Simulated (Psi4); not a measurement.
## Single-point calculation of C3H5O

The run: single-point calculation of C3H5O, multiplicity 2. Method and program: B3LYP/cc-pVDZ, UKS (Psi4 1.11).

The geometry comes from this level: PBE0-D4/def2-TZVP.

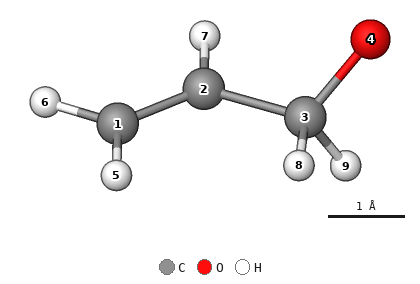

The structure as given in the input (ball-and-stick view, seen at a tilt; atoms are numbered from 1 in the order of the input). Bond lengths as drawn: C–C 1.32 to 1.50 Å, C–H 1.08 to 1.11 Å and C–O 1.36 Å.

**Input file (input.dat)**
```
memory 1.6 GB

molecule mol {
  0 2
  C     -0.283800     1.272500     0.504600
  C      0.431100     0.355500    -0.127900
  C     -0.005700    -1.068000    -0.279600
  O      0.944100    -1.999300    -0.016000
  H     -1.239800     1.028700     0.959000
  H      0.055200     2.297700     0.595500
  H      1.394000     0.600900    -0.568500
  H     -0.945900    -1.269900     0.262200
  H     -0.260800    -1.264300    -1.346300
  symmetry c1
}

set {
  basis     cc-pVDZ
  reference uks
  scf_type  df
  guess     sap
}

energy('b3lyp')
```

Launch command:
```bash
psi4 input.dat output.dat -n 1
```

**Output**
```
Psi4 1.11 release

   => Loading Basis Set <=

    Name: CC-PVDZ
    Role: ORBITAL
    Keyword: BASIS

         ---------------------------------------------------------
                                   SCF
                              UKS Reference
                        1 Threads,   1525 MiB Core
         ---------------------------------------------------------

  ==> Geometry <==

    Molecular point group: c1
    Full point group: C1

    Geometry (in Angstrom), charge = 0, multiplicity = 2:

       Center              X                  Y                   Z               Mass
    ------------   -----------------  -----------------  -----------------  -----------------
         C           -0.560738036450     1.690752535472     0.490390700895    12.000000000000
         C            0.154161963550     0.773752535472    -0.142109299105    12.000000000000
         C           -0.282638036450    -0.649747464528    -0.293809299105    12.000000000000
         O            0.667161963550    -1.581047464528    -0.030209299105    15.994914619570
         H           -1.516738036450     1.446952535472     0.944790700895     1.007825032230
         H           -0.221738036450     2.715952535472     0.581290700895     1.007825032230
         H            1.117061963550     1.019152535472    -0.582709299105     1.007825032230
         H           -1.222838036450    -0.851647464528     0.247990700895     1.007825032230
         H           -0.537738036450    -0.846047464528    -1.360509299105     1.007825032230

  Running in c1 symmetry.

  Rotational constants: A =      1.06611  B =      0.14891  C =      0.14209 [cm^-1]
  Rotational constants: A =  31961.30951  B =   4464.12537  C =   4259.88308 [MHz]
  Nuclear repulsion =  108.821390569657822

  Charge       = 0
  Multiplicity = 2
  Electrons    = 31
  Nalpha       = 16
  Nbeta        = 15

  ==> Algorithm <==

  SCF Algorithm Type is DF.
  DIIS enabled.
  MOM disabled.
  Fractional occupation disabled.
  Guess Type is SAP.
  Energy threshold   = 1.00e-06
  Density threshold  = 1.00e-06
  Integral threshold = 1.00e-12

  ==> Primary Basis <==

  Basis Set: CC-PVDZ
    Blend: CC-PVDZ
    Number of shells: 39
    Number of basis functions: 81
    Number of Cartesian functions: 85
    Spherical Harmonics?: true
    Max angular momentum: 2

  ==> DFT Potential <==

   => LibXC <=

    Version 7.1.2

   => Composite Functional: B3LYP <=

    B3LYP Hyb-GGA Exchange-Correlation Functional

    Deriv               =              1
    GGA                 =           TRUE
    Meta                =          FALSE

    Exchange Hybrid     =           TRUE
    MP2 Hybrid          =          FALSE

   => Exchange Functionals <=

    0.0800   Slater exchange
    0.7200         Becke 88

   => Exact (HF) Exchange <=

    0.2000               HF

   => Correlation Functionals <=

    0.1900   Vosko, Wilk & Nusair (VWN5_RPA)
    0.8100   Lee, Yang & Parr

   => LibXC Density Thresholds  <==

    XC_HYB_GGA_XC_B3LYP:  1.00E-15

   => Molecular Quadrature <=

    Radial Scheme          =       TREUTLER
    Pruning Scheme         =           NONE
    Nuclear Scheme         =       TREUTLER

    Blocking Scheme        =         OCTREE
    BS radius alpha        =              1
    Pruning alpha          =              1
    Radial Points          =             75
    Spherical Points       =            302
    Total Points           =         193420
    Total Blocks           =           1491
    Max Points             =            255
    Max Functions          =             81
    Weights Tolerance      =       1.00E-15

   => Loading Basis Set <=

    Name: (CC-PVDZ AUX)
    Role: JKFIT
    Keyword: DF_BASIS_SCF

  ==> Integral Setup <==

  DFHelper Memory: AOs need 0.021 GiB; user supplied 0.708 GiB.
  SCF_SUBTYPE=INCORE selected. In-core MEM_DF algorithm will be used.
  Using in-core AOs.

  ==> MemDFJK: Density-Fitted J/K Matrices <==

    J tasked:                   Yes
    K tasked:                   Yes
    wK tasked:                   No
    Memory [MiB]:               725
    Algorithm:                 Core
    Schwarz Cutoff:           1E-12
    Mask sparsity (%):       0.5487
    Fitting Condition:        1E-10

   => Auxiliary Basis Set <=

  Basis Set: (CC-PVDZ AUX)
    Blend: CC-PVDZ-JKFIT
    Number of shells: 141
    Number of basis functions: 395
    Number of Cartesian functions: 449
    Spherical Harmonics?: true
    Max angular momentum: 3

  Cached 100.0% of DFT collocation blocks in 0.409 [GiB].

  Minimum eigenvalue in the overlap matrix is 2.9802443924E-03.
  Reciprocal condition number of the overlap matrix is 5.7222731674E-04.
    Using symmetric orthogonalization.

  ==> Pre-Iterations <==

  ==> SAP guess <==

   => Molecular Quadrature <=

    Radial Scheme          =       TREUTLER
    Pruning Scheme         =           NONE
    Nuclear Scheme         =       TREUTLER

    Blocking Scheme        =         OCTREE
    BS radius alpha        =              1
    Pruning alpha          =              1
    Radial Points          =             75
    Spherical Points       =            302
    Total Points           =         193420
    Total Blocks           =           1491
    Max Points             =            255
    Max Functions          =             81
    Weights Tolerance      =       1.00E-15

   -------------------------------------------------------
    Irrep   Nso     Nmo     Nalpha   Nbeta   Ndocc  Nsocc
   -------------------------------------------------------
     A         81      81      16      15      15       1
   -------------------------------------------------------
    Total      81      81      16      15      15       1
   -------------------------------------------------------

  ==> Iterations <==

                           Total Energy        Delta E     RMS |[F,P]|

   @DF-UKS iter   1:  -189.25128942640367   -1.89251e+02   2.99372e-02 ADIIS/DIIS
   @DF-UKS iter   2:  -180.04555446670926    9.20573e+00   4.74764e-02 ADIIS/DIIS
   @DF-UKS iter   3:  -192.06149524128429   -1.20159e+01   1.04093e-02 ADIIS/DIIS
   @DF-UKS iter   4:  -192.15237738122238   -9.08821e-02   8.50958e-03 ADIIS/DIIS
   @DF-UKS iter   5:  -192.43605044007984   -2.83673e-01   2.46292e-03 ADIIS/DIIS
   @DF-UKS iter   6:  -192.45118471190622   -1.51343e-02   1.10769e-03 ADIIS/DIIS
   @DF-UKS iter   7:  -192.45509332651574   -3.90861e-03   5.28326e-04 ADIIS/DIIS
   @DF-UKS iter   8:  -192.45600695410567   -9.13628e-04   2.35454e-04 ADIIS/DIIS
   @DF-UKS iter   9:  -192.45618896006110   -1.82006e-04   3.90023e-05 DIIS
   @DF-UKS iter  10:  -192.45619702459703   -8.06454e-06   1.04994e-05 DIIS
   @DF-UKS iter  11:  -192.45619910452848   -2.07993e-06   5.93871e-06 DIIS
   @DF-UKS iter  12:  -192.45620043426965   -1.32974e-06   3.90409e-06 DIIS
   @DF-UKS iter  13:  -192.45620139634750   -9.62078e-07   2.99649e-06 DIIS
   @DF-UKS iter  14:  -192.45620231528625   -9.18939e-07   2.44895e-06 DIIS
   @DF-UKS iter  15:  -192.45620317563214   -8.60346e-07   1.83686e-06 DIIS
   @DF-UKS iter  16:  -192.45620389806896   -7.22437e-07   9.16188e-07 DIIS
  Energy and wave function converged.

  ==> Post-Iterations <==

   Electrons on quadrature grid:
      Nalpha   =   16.0000021261 ; deviation = 2.126e-06
      Nbeta    =   15.0000027315 ; deviation = 2.732e-06
      Ntotal   =   31.0000048576 ; deviation = 4.858e-06

   @Spin Contamination Metric:   3.270323038E-03
   @S^2 Expected:                7.500000000E-01
   @S^2 Observed:                7.532703230E-01
   @S   Expected:                5.000000000E-01
   @S   Observed:                5.000000000E-01

    Orbital Energies [Eh]
    ---------------------

    Alpha Occupied:

       1A    -19.178808     2A    -10.248409     3A    -10.196973
       4A    -10.192490     5A     -1.033365     6A     -0.792752
       7A     -0.671137     8A     -0.573788     9A     -0.503793
      10A     -0.461195    11A     -0.457780    12A     -0.419601
      13A     -0.375893    14A     -0.327050    15A     -0.288451
      16A     -0.272437

    Alpha Virtual:

      17A     -0.001009    18A      0.070127    19A      0.084370
      20A      0.096910    21A      0.136457    22A      0.150563
      23A      0.201162    24A      0.257600    25A      0.331163
      26A      0.415386    27A      0.426794    28A      0.476260
      29A      0.479223    30A      0.514902    31A      0.536032
      32A      0.573682    33A      0.593923    34A      0.612717
      35A      0.643679    36A      0.661459    37A      0.673850
      38A      0.724240    39A      0.788521    40A      0.866864
      41A      0.885921    42A      0.961200    43A      1.001460
      44A      1.029578    45A      1.031600    46A      1.062513
      47A      1.091730    48A      1.137188    49A      1.190926
      50A      1.364589    51A      1.416080    52A      1.476736
      53A      1.517711    54A      1.559031    55A      1.573818
      56A      1.615194    57A      1.634539    58A      1.657390
      59A      1.683326    60A      1.735962    61A      1.760151
      62A      1.787388    63A      1.813773    64A      1.880396
      65A      1.952351    66A      1.963036    67A      2.092605
      68A      2.125888    69A      2.172441    70A      2.226002
      71A      2.306133    72A      2.369046    73A      2.436707
      74A      2.452344    75A      2.642574    76A      2.673397
      77A      2.726159    78A      2.886758    79A      3.064023
      80A      3.125306    81A      3.241971

    Beta Occupied:

       1A    -19.156053     2A    -10.248992     3A    -10.196739
       4A    -10.192522     5A     -0.983774     6A     -0.788372
       7A     -0.658141     8A     -0.570413     9A     -0.482452
      10A     -0.457357    11A     -0.433049    12A     -0.402298
      13A     -0.373061    14A     -0.281650    15A     -0.260901

    Beta Virtual:

      16A     -0.131122    17A      0.000770    18A      0.072224
      19A      0.084995    20A      0.099345    21A      0.140725
      22A      0.151166    23A      0.210602    24A      0.259514
      25A      0.331783    26A      0.420499    27A      0.428525
      28A      0.477440    29A      0.480785    30A      0.518389
      31A      0.536961    32A      0.576788    33A      0.602476
      34A      0.621611    35A      0.650035    36A      0.662431
      37A      0.691216    38A      0.725575    39A      0.789361
      40A      0.881667    41A      0.893733    42A      0.963984
      43A      1.002378    44A      1.030529    45A      1.062606
      46A      1.086216    47A      1.103802    48A      1.142545
      49A      1.196020    50A      1.369414    51A      1.417939
      52A      1.477602    53A      1.521147    54A      1.566180
      55A      1.576706    56A      1.619974    57A      1.638625
      58A      1.662465    59A      1.686102    60A      1.741618
      61A      1.766814    62A      1.799806    63A      1.819888
      64A      1.886075    65A      1.961773    66A      1.969582
      67A      2.099205    68A      2.136476    69A      2.174249
      70A      2.228218    71A      2.309084    72A      2.384981
      73A      2.450896    74A      2.463410    75A      2.681958
      76A      2.712494    77A      2.765810    78A      2.913137
      79A      3.079485    80A      3.157535    81A      3.269377

    Final Occupation by Irrep:
              A
    DOCC [    15 ]
    SOCC [     1 ]
    NA   [    16 ]
    NB   [    15 ]

  @DF-UKS Final Energy:  -192.45620389806896

   => Energetics <=

    Nuclear Repulsion Energy =            108.8213905696578223
    One-Electron Energy =                -475.5558411450019776
    Two-Electron Energy =                 195.8666426544744184
    DFT Exchange-Correlation Energy =     -21.5883959771992053
    Empirical Dispersion Energy =           0.0000000000000000
    VV10 Nonlocal Energy =                  0.0000000000000000
    Total Energy =                       -192.4562038980689636

  UHF NO Occupations:
  HONO-2 :   14  A 1.9995108
  HONO-1 :   15  A 1.9992011
  HONO-0 :   16  A 1.0000000
  LUNO+0 :   17  A 0.0007989
  LUNO+1 :   18  A 0.0004892
  LUNO+2 :   19  A 0.0001629
  LUNO+3 :   20  A 0.0001332

Computation Completed

Properties will be evaluated at   0.000000,   0.000000,   0.000000 [a0]

Properties computed using the SCF density matrix

 Multipole Moments:

 ------------------------------------------------------------------------------------
     Multipole            Electronic (a.u.)      Nuclear  (a.u.)        Total (a.u.)
 ------------------------------------------------------------------------------------

 L = 1.  Multiply by 2.5417464519 to convert [e a0] to [Debye]
 Dipole X            :          1.7435000           -2.2298374           -0.4863374
 Dipole Y            :         -2.7827560            3.2588867            0.4761308
 Dipole Z            :         -0.0728822           -0.1587148           -0.2315971
 Magnitude           :                                                    0.7189310

 ------------------------------------------------------------------------------------

	total time  =         10 seconds =       0.17 minutes

    Psi4 run time: 0:00:09.81
```

**Results in brief**

```csv
quantity,value
outcome,converged
total energy,−192.456204 hartree
basis functions,81
⟨S²⟩,0.753
dipole moment,1.83 D
hardware,"1 thread of INTEL XEON PLATINUM @ 2.30GHz (Emerald Rapids), 24 GiB of memory available, shared host"
wall time,11 s
peak memory,0.67 GiB
```
